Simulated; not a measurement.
# Hf5C3: stability and properties of the best candidate

A search for Hf5C3 left this cell lowest. How does it stand further tests, what are its properties?

Method: DFT PBE, scalar-relativistic, plane waves, PAW, unless a step names another level.

4 further runs of the same task are left out: 3 that didn't finish, 1 set aside as unsound or not needed. Runs told in other sessions of the task aren't counted.

## Step 1: The system as given

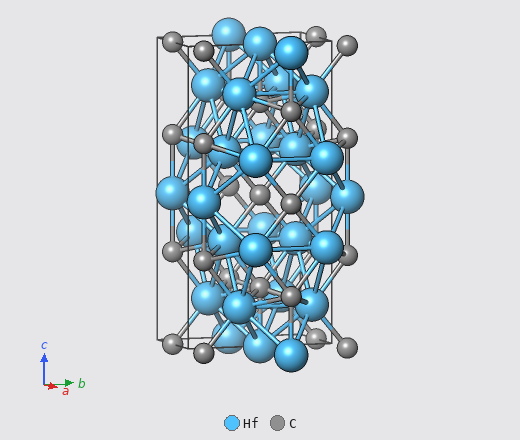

The starting structure, seen slightly off an axis (hafnium blue, carbon grey). 2×1×1 cells are drawn. Atoms on the faces are drawn again on the opposite ones. The cell drawn here is the conventional one.

Coordinates:

```cif
data_structure
_symmetry_space_group_name_H-M 'Immm'
_symmetry_Int_Tables_number 71
_cell_length_a 3.6274
_cell_length_b 5.9819
_cell_length_c 11.9254
_cell_angle_alpha 90.000
_cell_angle_beta 90.000
_cell_angle_gamma 90.000
_cell_volume 258.77
loop_
_atom_site_label
_atom_site_type_symbol
_atom_site_symmetry_multiplicity
_atom_site_Wyckoff_symbol
_atom_site_fract_x
_atom_site_fract_y
_atom_site_fract_z
_atom_site_occupancy
Hf1 Hf 8 l 0.50000 0.75217 0.85212 1
Hf2 Hf 2 d 0.00000 0.50000 0.00000 1
C1 C 4 j 0.00000 0.50000 0.80621 1
C2 C 2 b 0.50000 0.00000 0.00000 1
```

It came out lowest among 21 distinct ends of the trial cells. At a tolerance of 0.05 Å it has space group Immm (No. 71).

## Step 2: Static run: bands, density of states and charges

The input, input.yaml:

```yaml
crystal:
  lattice:
    - [-1.81371926, 2.9909723823, 5.9626798238]
    - [1.81371926, -2.9909723823, 5.9626798238]
    - [1.81371926, 2.9909723823, -5.9626798238]
  atoms:
    - { symbol: Hf, position: [0.604290376, 0.3521197437, 0.2521706323] }
    - { symbol: Hf, position: [0.0999491114, 0.3521197437, 0.7478293677] }
    - { symbol: Hf, position: [0.395709624, 0.6478802563, 0.7478293677] }
    - { symbol: Hf, position: [0.9000508886, 0.6478802563, 0.2521706323] }
    - { symbol: Hf, position: [0.5, 0.0, 0.5] }
    - { symbol: C, position: [0.3062091445, 0.8062091445, 0.5] }
    - { symbol: C, position: [0.6937908555, 0.1937908555, 0.5] }
    - { symbol: C, position: [0.0, 0.5, 0.5] }
basis:
  ecutwfc: 420
kpoints:
  mp_grid: { grid: [10, 10, 10] }
  band_path:
    path:
      - [[0.0, 0.0, 0.0], [0.5, 0.5, -0.5], [0.27313115, 0.72686885, -0.27313115]]
      - [[-0.27313115, 0.27313115, 0.27313115], [0.0, 0.0, 0.0], [0.31290452, -0.31290452, 0.31290452]]
      - [[0.68709548, 0.31290452, -0.31290452], [0.5, 0.5, -0.5]]
      - [[0.0, 0.0, 0.0], [0.0, 0.5, 0.0], [0.25, 0.25, 0.25], [0.5, 0.0, 0.0], [0.0, 0.0, 0.0], [0.0, 0.0, 0.5], [0.25, 0.25, 0.25]]
    npoints: 14
hamiltonian:
  xc: pbe
scf:
  occupations: { method: gaussian, width: 0.1 }
  n_extra_bands: 20
output:
  forces: true
  stress: true
  eigenvalues: true
  populations: true
  dos: { projected: true, de: 0.02, nscf_kmesh: { grid: [12, 12, 12] } }
  bader: true
```

On the command line:

```bash
dft run input.yaml --threads 1 --pin off --max-ram 2560MiB --backend cpu --events-out ev --progress --plain --runs-dir out
```

Log:

```text
Warning: RAYON_NUM_THREADS=4 ignored (pool sized by the plan → 1); use --threads N
basis.fft_grid_basis auto: the FFT boxes are laid along the combinations [[1, 0, 1], [0, 1, 1], [0, 0, 1]] of the cell's own vectors, 5.982, 3.627 and 6.913 Å long. The dense box has 40×25×48 points. Along the cell's own vectors, as sized, it would have 48×48×48, 2.30 times as many. Of the 8 symmetry operations that the crystal satisfies within crystal.symmetry.tolerance (time reversal apart; of a slab, those that keep its plane) the dense box along the cell's own vectors carries 8, and the one as laid loses 6 of those. basis.fft_grid_basis: typed keeps the cell's own vectors: state it where this run's energies or levels are differenced outside the engine with another run's, or held beside a run that keeps those vectors.
scf.n_extra_bands = 20 over 71 filled bands (N_el = 142.0): the run solves 91 bands
Engine: dft, x86_64-unknown-linux-gnu
Pseudopotentials: kind: paw
Pseudopotential: Hf, paw, valence charge 26, recommended cutoff 420 eV (normal), Hf.paw
Pseudopotential: C, paw, valence charge 4, recommended cutoff 420 eV (normal), C.paw
Functional definition: PBE
  parameter kappa = 0.804
  parameter beta = 0.06672455060314922
  exchange = pbe_x(kappa = kappa, mu = beta*pi^2/3)
  correlation = pbe_c(beta = beta)
Crystal: 8 atoms, lattice volume = 129.385 Å³
Basis set: ecut = 420 eV, 2525 PW (Γ), FFT grids on a1+a3, a2+a3, a3, exchange–correlation on 80×50×96 points (8 copies of the dense FFT grid, shifted against one another)
Bands: 91, of which v1, the nominal top of the filled ones, is band 71 counted from 1 (70 counted from 0)
Symmetry: 8 space group operations
Space group: Immm (ITA 71), of the structure as read, at distance tolerance 5.1e-5 Å
k-points: 171 of 1000
Non-local potential: Hf, projectors of the file, l = 0: 3, l = 1: 2, l = 2: 2, l = 3: 3
Non-local potential: C, projectors of the file, l = 0: 2, l = 1: 2, l = 2: 1
PAW form: soft (Blöchl's): semilocal exchange-correlation on the pseudo side does not see the compensation charge
PAW one-centre angular grid: Hf, 590 points (default); XC on 64 Gauss nodes
PAW one-centre angular grid: C, 110 points (default); XC on 64 Gauss nodes
Initial density: superposition of atomic densities (neutral atoms: chi_scale 0, normalization atom), corrected by the library's trained network
Initial wavefunctions: pseudopotential atomic-orbital guess
Functional: x = pbe(κ = 0.804, μ = 0.2195149727645171), c = pbe(β = 0.06672455060314922)
SCF iter   1: F=—  HF=-79359.739918 eV  |F-HF|=—  |Δ(HF+E_count)|=         —  Δρ=5.83e-3  dr2=8.46e-2  ethr=1.77e-3  ⟨swp⟩=5.0  Hψ=46585  notcnv=0  defer=743
preconditioner: auto → Kerker (q_TF=auto, 2.771 Å⁻¹)  [metal: Δε(μ)=0.002 eV  Ē_g=17.867 eV  σ=0.100 eV  W_gap=0.01  n_scr=38 (ndim 8)  ℏωp=37.5 eV  f_vac=0.010  D(μ)=5.42/eV (n_scr^D=38)]
SCF iter   2: F=—  HF=-79359.730480 eV  |F-HF|=—  |Δ(HF+E_count)|=   9.44e-3  Δρ=3.23e-3  dr2=1.99e-2  ethr=5.96e-5  ⟨swp⟩=2.0  Hψ=19299  notcnv=0  defer=868
SCF iter   3: F=—  HF=-79359.728723 eV  |F-HF|=—  |Δ(HF+E_count)|=   1.76e-3  Δρ=9.75e-4  dr2=1.88e-3  ethr=1.40e-5  ⟨swp⟩=2.0  Hψ=17273  notcnv=0  defer=868
SCF iter   4: F=—  HF=-79359.728265 eV  |F-HF|=—  |Δ(HF+E_count)|=   4.58e-4  Δρ=5.20e-4  dr2=4.39e-4  ethr=1.33e-6  ⟨swp⟩=2.7  Hψ=24994  notcnv=0  defer=868
SCF iter   5: F=—  HF=-79359.728198 eV  |F-HF|=—  |Δ(HF+E_count)|=   6.74e-5  Δρ=2.20e-4  dr2=9.08e-5  ethr=3.09e-7  ⟨swp⟩=2.0  Hψ=22594  notcnv=0  defer=868
SCF iter   6: F=—  HF=-79359.728166 eV  |F-HF|=—  |Δ(HF+E_count)|=   3.18e-5  Δρ=7.58e-5  dr2=1.33e-5  ethr=6.39e-8  ⟨swp⟩=2.0  Hψ=19223  notcnv=0  defer=871
SCF iter   7: F=—  HF=-79359.728169 eV  |F-HF|=—  |Δ(HF+E_count)|=   2.27e-6  Δρ=3.09e-5  dr2=3.49e-6  ethr=9.34e-9  ⟨swp⟩=2.0  Hψ=25454  notcnv=0  defer=871
SCF iter   8: F=—  HF=-79359.728168 eV  |F-HF|=—  |Δ(HF+E_count)|=   8.65e-8  Δρ=1.15e-5  dr2=3.38e-7  ethr=2.46e-9  ⟨swp⟩=2.0  Hψ=18404  notcnv=0  defer=871
SCF iter   9: F=—  HF=-79359.728168 eV  |F-HF|=—  |Δ(HF+E_count)|=   7.64e-9  Δρ=5.94e-6  dr2=1.29e-7  ethr=7.04e-11  ⟨swp⟩=11.7  Hψ=87616  notcnv=0
SCF iter  10: F=-79359.728168 eV  HF=-79359.728168 eV  |F-HF|=7.51e-8  |Δ(HF+E_count)|=   1.44e-8  Δρ=3.75e-6  dr2=2.36e-8  ethr=7.04e-11  ⟨swp⟩=6.0  Hψ=61241  notcnv=0
SCF 1 converged in 10 iterations: F = -79359.728168 eV  dr2 = 2.36e-8
NSCF: frozen V_eff on 158 k-points
NSCF: frozen V_eff on 280 k-points
SCF converged after 10 iterations
Free energy (F): -79359.728168 eV
Harris-Foulkes:  -79359.728168 eV  (|F-HF|=7.51e-8)
Internal energy: -79359.700710 eV  (E = F + TS)
E sigma→0 (E₀):  -79359.714439 eV
Entropy (-TS):   -0.027458 eV (-3.432 meV/atom)
Fermi energy:    18.526330 eV
--- Per-component energies (eV) ---
  E_band       = 173.444422
  E_kinetic    = 2385.226227
  E_local      = -27727.709283  (includes V_loc(G=0)·N_el)
  E_nonlocal   = -6140.572036
  E_hartree    = 13038.604526
  E_xc         = -1645.598828
  E_vxc        = -1511.544339  (∫ρ·V_xc dr)
  E_paw        = -34936.228646  (= ΣΔE_a)
  E_vpaw       = 7090.823635  (= ΣTr[D̂ρ^β])
  E_aug_tail   = 0.000011  (compensation charges beyond the density's cutoff)
  E_ewald      = -24333.422682
  E_smearing   = -0.027458  (= −TS)
  E_closure    = -0.000000  (closes the sum)
  Σ components = -79359.728168   (vs F -79359.728168, Δ=0.00e0)
--- Forces (eV/Å), atoms counted from 1 ---
  atom   1  Hf     0.00000000     0.00003597     0.00063753
  atom   2  Hf     0.00000000    -0.00003597     0.00063753
  atom   3  Hf     0.00000000    -0.00003597    -0.00063753
  atom   4  Hf     0.00000000     0.00003597    -0.00063753
  atom   5  Hf     0.00000000     0.00000000     0.00000000
  atom   6  C      0.00000000     0.00000000    -0.00064348
  atom   7  C      0.00000000     0.00000000     0.00064348
  atom   8  C      0.00000000     0.00000000    -0.00000000
  max |Σ_I F_I| component: 1.63e-18 eV/Å
--- Stress (GPa, compression-positive) ---
       -0.001073       0.000000       0.000000
        0.000000      -0.008841       0.000000
        0.000000       0.000000       0.020371
  P = ⅓ Tr σ = 0.0035 GPa (0.035 kbar)
--- Band table (eV; the first three rows and the last of 171) ---
  k-point 0: bands = ["-43.0971", "-43.0475", "-43.0398", "-43.0065", "-42.8214", "-12.3434", "-12.1107", "-12.0645", "-11.9783", "-11.9314", "-11.9063", "-11.8662", "-11.8440", "-11.7265", "-11.6584", "-11.4600", "-11.3552", "-11.3307", "-11.2899", "-11.2815", "6.5295", "6.8796", "6.9418", "6.9456", "6.9519", "6.9524", "6.9531", "6.9609", "6.9649", "6.9685", "6.9700", "6.9760", "6.9815", "6.9823", "6.9861", "6.9867", "6.9927", "6.9928", "6.9944", "6.9978", "6.9998", "7.0073", "7.0146", "7.0284", "7.0287", "7.0445", "7.0523", "7.0617", "7.1462", "7.1573", "7.1765", "7.2143", "7.2215", "7.2453", "7.2867", "7.2879", "8.5285", "9.1765", "13.4041", "14.0340", "14.7686", "14.9557", "15.2155", "15.2800", "15.4447", "15.6590", "15.6593", "16.5871", "17.9257", "18.0785", "18.3308", "18.3739", "19.1067", "19.8588", "20.1482", "21.2967", "21.3265", "21.9872", "22.6655", "22.7033", "22.7364", "22.7844", "22.9758", "23.1362", "23.7050", "23.7686", "24.1368", "24.3631", "24.3683", "24.8011", "24.9340"]
  k-point 1: bands = ["-43.0937", "-43.0471", "-43.0397", "-43.0085", "-42.8218", "-12.3199", "-12.1297", "-12.0924", "-12.0158", "-11.9722", "-11.8748", "-11.8615", "-11.7849", "-11.6890", "-11.6573", "-11.4753", "-11.3864", "-11.3502", "-11.3078", "-11.2827", "6.5954", "6.8827", "6.9390", "6.9477", "6.9520", "6.9528", "6.9545", "6.9618", "6.9659", "6.9684", "6.9692", "6.9789", "6.9818", "6.9819", "6.9846", "6.9856", "6.9920", "6.9936", "6.9953", "6.9985", "7.0013", "7.0054", "7.0121", "7.0263", "7.0280", "7.0434", "7.0507", "7.0590", "7.1469", "7.1558", "7.1768", "7.2139", "7.2217", "7.2476", "7.2870", "7.3406", "8.5387", "9.1748", "13.4952", "14.1374", "14.5983", "14.9019", "15.1266", "15.2071", "15.3861", "15.8569", "15.9910", "16.6837", "17.7879", "17.8886", "18.1838", "18.5358", "19.5976", "19.6910", "19.8751", "21.3081", "21.3508", "21.6986", "22.0817", "22.5728", "22.6953", "22.9790", "23.1038", "23.4168", "23.4261", "23.8156", "24.0019", "24.3338", "24.9348", "24.9580", "25.5538"]
  k-point 2: bands = ["-43.0843", "-43.0459", "-43.0393", "-43.0139", "-42.8233", "-12.2621", "-12.1967", "-12.0842", "-12.0560", "-12.0258", "-11.8990", "-11.8142", "-11.6943", "-11.6888", "-11.6045", "-11.5191", "-11.4552", "-11.4279", "-11.3109", "-11.2987", "6.7285", "6.8897", "6.9351", "6.9496", "6.9513", "6.9550", "6.9574", "6.9653", "6.9681", "6.9682", "6.9707", "6.9771", "6.9820", "6.9832", "6.9841", "6.9844", "6.9922", "6.9945", "6.9968", "7.0002", "7.0018", "7.0051", "7.0059", "7.0195", "7.0265", "7.0403", "7.0458", "7.0519", "7.1490", "7.1529", "7.1775", "7.2128", "7.2225", "7.2532", "7.2850", "7.5190", "8.5608", "9.1827", "13.8233", "14.1881", "14.2482", "14.7747", "15.2030", "15.2058", "15.6010", "16.2442", "16.3536", "16.6018", "17.5353", "17.5414", "18.4173", "18.6545", "19.3544", "19.3765", "20.3429", "20.7150", "21.0863", "21.2686", "22.0289", "22.4978", "22.5331", "22.9004", "23.3520", "23.4906", "23.8805", "24.1326", "24.2539", "24.3299", "25.1683", "25.2383", "25.5117"]
  k-point 170: bands = ["-43.0844", "-43.0618", "-43.0424", "-43.0040", "-42.8198", "-12.2661", "-12.2180", "-12.1409", "-12.0510", "-12.0128", "-11.8368", "-11.7413", "-11.6660", "-11.6580", "-11.6133", "-11.4810", "-11.4176", "-11.3816", "-11.3760", "-11.2929", "6.7765", "6.8458", "6.9449", "6.9492", "6.9525", "6.9550", "6.9551", "6.9572", "6.9598", "6.9618", "6.9661", "6.9687", "6.9796", "6.9861", "6.9862", "6.9868", "6.9902", "6.9962", "6.9975", "7.0034", "7.0044", "7.0059", "7.0127", "7.0257", "7.0369", "7.0398", "7.0507", "7.0576", "7.1470", "7.1559", "7.1721", "7.2144", "7.2237", "7.2578", "7.2889", "7.7828", "7.9214", "9.0465", "12.7206", "13.2378", "14.4096", "14.9287", "15.2902", "15.7191", "16.0278", "16.4308", "16.5148", "16.8966", "17.6435", "18.4596", "19.2533", "19.2546", "19.3475", "19.4059", "20.0499", "20.2756", "20.5557", "20.8608", "21.3268", "21.9714", "22.0903", "22.3713", "22.7072", "23.4908", "23.5010", "24.2654", "24.3554", "24.8092", "24.8825", "25.1839", "25.2709"]
--- Löwdin populations: 8 sites ---
  site symbol       q [e]
     0     Hf     25.4646
     1     Hf     25.4646
     2     Hf     25.4646
     3     Hf     25.4646
     4     Hf     25.7044
     5      C      4.7510
     6      C      4.7510
     7      C      4.6501
  spilling = 0.002009 (of n_electrons = 142.000000)
--- Bader charges: 8 sites ---
  site symbol  charge [e]  shift [e]
     0     Hf      1.3524     0.0001
     1     Hf      1.3525     0.0001
     2     Hf      1.3525     0.0001
     3     Hf      1.3524     0.0001
     4     Hf      0.6793     0.0004
     5      C     -2.1993     0.0000
     6      C     -2.1993     0.0000
     7      C     -1.6904     0.0010
  estimated error of the sums over rays = 7.0e-4 e
```

Wall time 6.1 min (1 thread of Intel Xeon 6975P-C (Granite Rapids), shared host); peak memory 2.1 GiB.

Per atom:

```csv
atom,Löwdin electrons,Bader charge (e),Bader volume (Å³)
Hf1,25.46,+1.35,15.6
Hf2,25.46,+1.35,15.6
Hf3,25.46,+1.35,15.6
Hf4,25.46,+1.35,15.6
Hf5,25.70,+0.68,18.0
C6,4.75,-2.20,15.5
C7,4.75,-2.20,15.5
C8,4.65,-1.69,18.0
```

The Löwdin counts miss 0.29 of the 142 electrons, which the atomic orbitals do not span, so they are no charges.

From bands.tsv, the levels nearest the Fermi level at the path's corners, in eV from the Fermi level:

```tsv
point	band 68	band 69	band 70	band 71	band 72	band 73	band 74	band 75
Γ	-1.94	-0.60	-0.45	-0.20	-0.15	0.58	1.33	1.62
X	-1.63	-0.88	-0.07	0.73	0.73	0.82	0.88	1.52
F2	-1.38	-1.36	-0.54	-0.08	0.52	0.82	1.16	1.72
Σ0	-1.38	-1.36	-0.54	-0.08	0.52	0.82	1.16	1.72
Γ	-1.94	-0.60	-0.45	-0.20	-0.15	0.58	1.33	1.62
Y0	-0.82	-0.44	-0.18	0.40	0.56	0.80	0.98	1.54
U0	-0.82	-0.44	-0.18	0.40	0.56	0.80	0.98	1.54
X	-1.63	-0.88	-0.07	0.73	0.73	0.82	0.88	1.52
Γ	-1.94	-0.60	-0.45	-0.20	-0.15	0.58	1.33	1.62
R	-1.60	-1.12	-0.23	0.05	0.35	0.70	0.89	1.69
W	-1.17	-0.85	-0.71	-0.67	-0.28	0.70	1.00	1.21
S	-1.08	-0.31	-0.30	0.29	1.04	1.07	1.34	1.48
Γ	-1.94	-0.60	-0.45	-0.20	-0.15	0.58	1.33	1.62
T	-1.28	-0.89	-0.77	-0.62	-0.28	0.82	0.92	1.08
W	-1.17	-0.85	-0.71	-0.67	-0.28	0.70	1.00	1.21
```

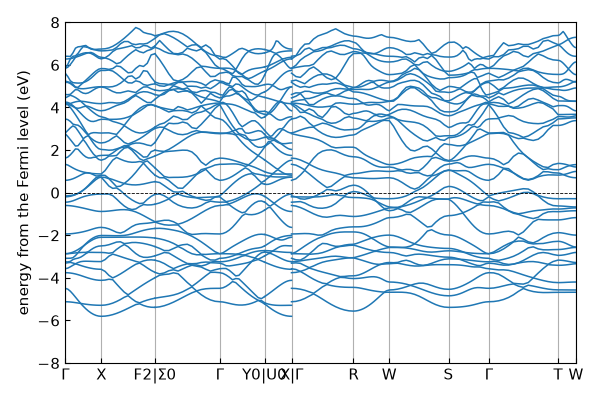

Bands along the path. Deeper bands lie below the window drawn.

Counts of states by energy window (eV from the Fermi level), total and by projection:

```csv
from,to,total,Hf 6s,Hf 5d,C 2p
-8,-7,0.00,0.00,0.00,0.00
-7,-6,0.00,0.00,0.00,0.00
-6,-5,1.54,0.30,0.57,0.60
-5,-4,4.17,0.68,1.44,1.81
-4,-3,4.75,0.24,1.94,2.41
-3,-2,6.95,0.24,2.68,3.75
-2,-1,3.03,0.10,2.16,0.64
-1,0,5.55,0.20,4.51,0.59
0,1,4.96,0.13,4.10,0.54
1,2,4.33,0.24,3.34,0.48
2,3,4.58,0.28,3.50,0.50
3,4,4.96,0.33,3.68,0.51
4,5,7.24,0.48,5.34,0.74
5,6,6.27,0.47,4.13,0.92
```

A further 116 or so states lie below the table's range.

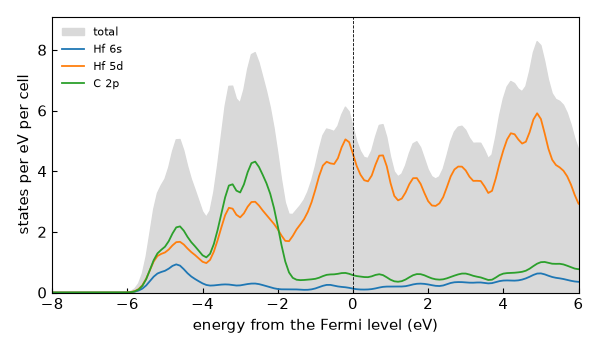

Total and projected density of states, smoothed over about 0.40 eV.

[end of part 1 of 4]
